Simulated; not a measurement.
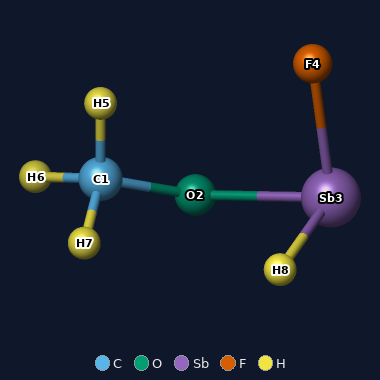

The system is CH4FOSb, SMILES C[O][SbH][F]; the picture shows the reference structure. 
- First axis: angle C1–O2–Sb3. Second axis: dihedral C1–O2–Sb3–F4.
- Nothing is relaxed (all other coordinates rigid).
- Grid: 9 × 9 points.
- Points are written as (first, second).
- Energies are in kcal/mol, from the lowest grid point.
- Energies and slopes of some neighbouring points disagree (a jump in structure or state, or too coarse a mesh).
- Computed with an electronic-structure code, RKS PBE-D4/def2-SVP.

Its coordinates:

```xyz
8

C    -0.8222    0.6788    0.0515
O     0.1269    0.5320   -0.9940
Sb    1.5082   -0.9098   -0.8540
F     2.1716   -0.4486    0.9415
H    -0.3392    0.8664    1.0363
H    -1.4658    1.5507   -0.1923
H    -1.4792   -0.2179    0.1584
H     0.3919   -2.1089   -0.2031
```

Range: angle C1–O2–Sb3 from 74.0 to 164.0°; dihedral C1–O2–Sb3–F4 from −180 to 140°.

Predict the map.

Answer. The lowest grid point is at (119.0°, −60°). Some other grid points that lie below all their computed neighbours, which need not make them true minima: (119.0°, 100°) (2.4 kcal/mol higher). The highest grid point, (74.0°, −20°), lies 108.2 kcal/mol above the lowest.

```csv
"dihedral C1–O2–Sb3–F4 ↓, angle C1–O2–Sb3 →",74.0,85.2,96.5,107.7,119.0,130.2,141.5,152.7,164.0
140,61.6,27.5,12.5,6.2,4.5,5.5,8.1,11.0,13.5
100,62.8,26.8,10.7,4.1,2.4,3.7,6.7,10.1,13.0
60,59.9,24.3,9.4,3.7,2.6,4.0,6.8,10.0,12.8
20,101.3,42.2,16.0,6.4,4.0,4.9,7.3,10.1,12.7
−20,108.2,43.1,14.2,4.0,1.7,2.8,5.7,9.1,12.1
−60,91.9,35.9,11.6,2.4,0.0,1.3,4.4,8.3,11.9
−100,101.6,44.3,17.0,5.8,2.3,2.9,5.6,9.1,12.4
−140,70.7,29.2,12.5,6.2,4.6,5.5,7.8,10.6,13.0
−180,53.2,23.4,11.6,7.2,6.2,7.1,9.2,11.5,13.5
```

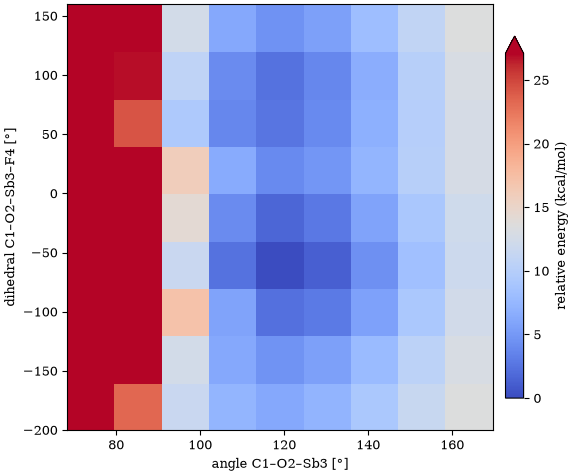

Drawn: one coloured cell a grid point, one colour for all values above the top of the scale.

Time for the 81 points that were run: 12 min on 1 thread of Arm Neoverse V2, with other jobs on the host.
